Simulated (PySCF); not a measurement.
NMR shielding calculation of CH$_{8}$SSi

The run: NMR shielding calculation of CH$_{8}$SSi. Method and program: GIAO PBE0/pcSseg-2 NMR shielding, non-relativistic, gas phase (PySCF 2.14.0).

The geometry comes from this level: PBE0-D3(BJ)/def2-SVPD. Figures and captions count atoms from 1; the log counts them from 0 in places.

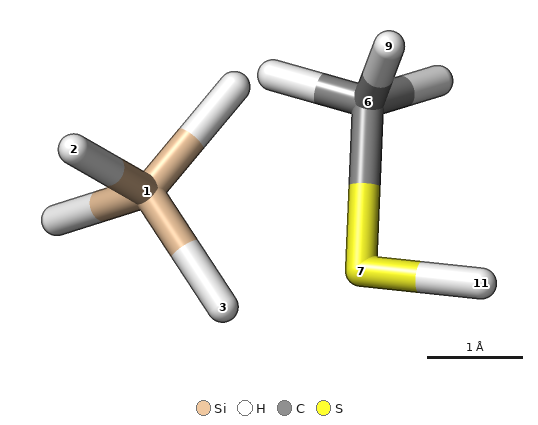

The structure as given in the input (stick view, seen at a tilt; atoms are numbered from 1 in the order of the input).

## Input file
```
{"job": {"kind": "nmr", "xc": "PBE0", "basis": "pcSseg-2"}, "charge": 0, "multiplicity": 1, "parts": [{"atoms": "0-4", "charge": 0, "multiplicity": 1}, {"atoms": "5-10", "charge": 0, "multiplicity": 1}]}
Si    -0.029856     0.111809     0.240000
H     -0.403402    -0.816063    -0.868876
H     -0.770576     1.394808     0.087877
H      1.439270     0.370539     0.180683
H     -0.366735    -0.524496     1.546621
C      0.869736     1.559153    -3.299717
S     -0.747738     2.370465    -3.170995
H      1.643379     2.104308    -2.744110
H      1.173783     1.429105    -4.345644
H      0.752252     0.564626    -2.850630
H     -0.416798     3.515901    -3.803906
```

The first line tells a small driver script what to run in PySCF; the rest is the geometry in Å.

Launch command:
```bash
OMP_NUM_THREADS=1 python <driver script> task.json out
```

## Log
```
coarse grid: 9296 points
cycle   1  E = -730.2843722801  dE = -3.363e-01  |g| = 2.283e-01  |ddm| = 2.095e+00
cycle   2  E = -730.2885713123  dE = -4.199e-03  |g| = 1.929e-01  |ddm| = 3.950e-01
cycle   3  E = -730.2981783852  dE = -9.607e-03  |g| = 4.100e-02  |ddm| = 1.831e-01
cycle   4  E = -730.2985055122  dE = -3.271e-04  |g| = 1.384e-02  |ddm| = 3.910e-02
cycle   5  E = -730.2985494440  dE = -4.393e-05  |g| = 3.581e-03  |ddm| = 1.429e-02
cycle   6  E = -730.2985519843  dE = -2.540e-06  |g| = 8.145e-04  |ddm| = 3.159e-03
final grid: 77856 points
cycle   7  E = -730.3078386982  dE = -4.242e-05  |g| = 5.603e-03  |ddm| = 2.081e-02
cycle   8  E = -730.3078343966  dE =  4.302e-06  |g| = 6.844e-03  |ddm| = 7.455e-03
cycle   9  E = -730.3078455323  dE = -1.114e-05  |g| = 4.777e-04  |ddm| = 4.664e-03
cycle  10  E = -730.3078455824  dE = -5.007e-08  |g| = 1.293e-04  |ddm| = 4.822e-04
cycle  11  E = -730.3078455860  dE = -3.607e-09  |g| = 3.323e-05  |ddm| = 1.291e-04
cycle  12  E = -730.3078455863  dE = -2.985e-10  |g| = 5.240e-06  |ddm| = 3.927e-05
converged SCF energy = -730.3078455863

GIAO shielding tensors (ppm)
atom      isotropic    diamagn.    paramagn.     s11        s22        s33       span
  0 Si     445.933     880.078    -434.145    443.062    445.739    448.998      5.935
  1 H       27.718      30.137      -2.419     24.597     27.381     31.177      6.580
  2 H       27.288      29.683      -2.395     23.805     26.949     31.109      7.303
  3 H       27.710      30.264      -2.554     24.746     26.973     31.411      6.666
  4 H       27.677      29.158      -1.482     25.074     25.160     32.796      7.722
  5 C      172.575     243.919     -71.344    164.588    166.286    186.851     22.263
  6 S      626.764    1054.444    -427.680    513.723    525.562    841.008    327.285
  7 H       29.105      30.201      -1.096     24.295     26.694     36.326     12.031
  8 H       29.060      26.951       2.109     22.995     27.232     36.954     13.959
  9 H       29.665      32.110      -2.446     24.954     27.605     36.435     11.481
 10 H       29.769      27.868       1.901     22.561     27.498     39.249     16.689

== part 1 alone, relaxed ==
coarse grid: 4104 points
cycle   1  E = -291.7574458697  dE = -2.959e-01  |g| = 9.782e-02  |ddm| = 1.412e+00
cycle   2  E = -291.7589147523  dE = -1.469e-03  |g| = 3.639e-02  |ddm| = 8.296e-02
cycle   3  E = -291.7589946941  dE = -7.994e-05  |g| = 5.576e-03  |ddm| = 1.874e-02
cycle   4  E = -291.7589989440  dE = -4.250e-06  |g| = 1.113e-03  |ddm| = 5.151e-03
final grid: 33416 points
cycle   5  E = -291.7630798305  dE = -1.072e-05  |g| = 1.624e-03  |ddm| = 8.259e-03
cycle   6  E = -291.7630799936  dE = -1.631e-07  |g| = 9.110e-04  |ddm| = 1.745e-03
cycle   7  E = -291.7630801056  dE = -1.120e-07  |g| = 7.170e-05  |ddm| = 6.555e-04
cycle   8  E = -291.7630801065  dE = -8.701e-10  |g| = 4.580e-06  |ddm| = 6.444e-05
converged SCF energy = -291.7630801065

GIAO shielding tensors (ppm)
atom      isotropic    diamagn.    paramagn.     s11        s22        s33       span
  0 Si     447.368     878.537    -431.170    447.364    447.368    447.371      0.007
  1 H       27.694      28.518      -0.824     25.450     25.450     32.182      6.732
  2 H       27.694      28.519      -0.825     25.450     25.450     32.182      6.732
  3 H       27.694      28.521      -0.827     25.450     25.450     32.182      6.732
  4 H       27.694      28.517      -0.823     25.450     25.450     32.182      6.732

== part 2 alone, relaxed ==
coarse grid: 5192 points
cycle   1  E = -438.5268260410  dE = -5.199e-02  |g| = 2.074e-01  |ddm| = 1.539e+00
cycle   2  E = -438.5296334187  dE = -2.807e-03  |g| = 1.910e-01  |ddm| = 3.798e-01
cycle   3  E = -438.5394216986  dE = -9.788e-03  |g| = 3.306e-02  |ddm| = 1.707e-01
cycle   4  E = -438.5396223592  dE = -2.007e-04  |g| = 1.286e-02  |ddm| = 3.297e-02
cycle   5  E = -438.5396601970  dE = -3.784e-05  |g| = 2.706e-03  |ddm| = 1.201e-02
cycle   6  E = -438.5396616547  dE = -1.458e-06  |g| = 6.948e-04  |ddm| = 2.291e-03
final grid: 44448 points
cycle   7  E = -438.5448369893  dE = -3.012e-05  |g| = 5.475e-03  |ddm| = 1.537e-02
cycle   8  E = -438.5448328480  dE =  4.141e-06  |g| = 6.743e-03  |ddm| = 7.276e-03
cycle   9  E = -438.5448436263  dE = -1.078e-05  |g| = 4.421e-04  |ddm| = 4.394e-03
cycle  10  E = -438.5448436701  dE = -4.377e-08  |g| = 9.489e-05  |ddm| = 4.089e-04
cycle  11  E = -438.5448436720  dE = -1.919e-09  |g| = 3.018e-05  |ddm| = 9.651e-05
cycle  12  E = -438.5448436722  dE = -2.610e-10  |g| = 4.455e-06  |ddm| = 3.277e-05
converged SCF energy = -438.5448436722

GIAO shielding tensors (ppm)
atom      isotropic    diamagn.    paramagn.     s11        s22        s33       span
  0 C      172.915     242.670     -69.755    164.318    166.100    188.325     24.007
  1 S      627.091    1054.588    -427.497    512.378    524.719    844.176    331.797
  2 H       29.072      29.470      -0.398     23.192     27.241     36.784     13.592
  3 H       29.072      29.473      -0.401     23.189     27.241     36.785     13.596
  4 H       29.698      29.253       0.445     25.126     27.105     36.861     11.735
  5 H       29.780      30.053      -0.273     22.690     27.745     38.906     16.216
```

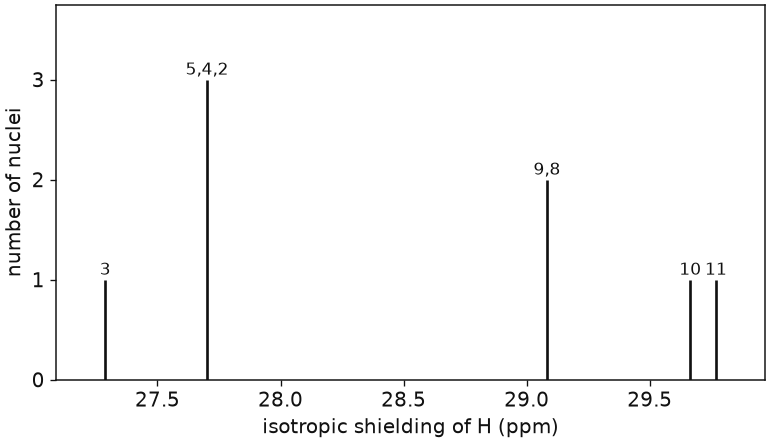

Isotropic shieldings of the hydrogen nuclei in this fixed geometry, labelled by atom number; shielding grows to the right, so chemical shift grows to the left. The least shielded is H3 (27.3 ppm), the most shielded H11 (29.8 ppm).

## Results in brief

- outcome: converged
- total energy: −730.307846 hartree
- HOMO: −6.84 eV
- LUMO: 0.04 eV
- dipole moment: 1.53 D
- isotropic shielding, Si: 445.9 ppm
- isotropic shielding, H: 27.3 to 29.8 ppm
- isotropic shielding, C: 172.6 ppm
- isotropic shielding, S: 626.8 ppm
- hardware: 1 CPU thread, shared host
- wall time: 30 s
- peak memory: 0.92 GiB

Hardware used: one thread of Arm Neoverse V1. The machine was shared with other jobs.
